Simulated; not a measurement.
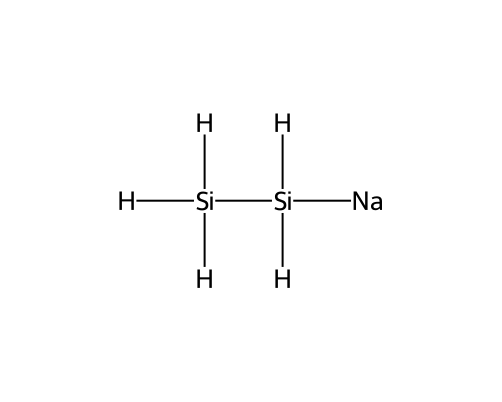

The picture comes from a calculation with the program.

Skeletal drawing of a molecule.

Transcribe the drawing into SMILES.

[Na][SiH2][SiH3]

Give the formula, hydrogens included.

H5NaSi2.

An optimisation with PBE0-D4/def2-TZVP gave a structure of which point group?

Cs.

The PBE0-D4/def2-TZVP relaxation behind this (8 atoms in its input) needed 18 s (wall time) on 2 threads of Arm Neoverse V1. The host was shared, so the time is rough. The program was a development build.
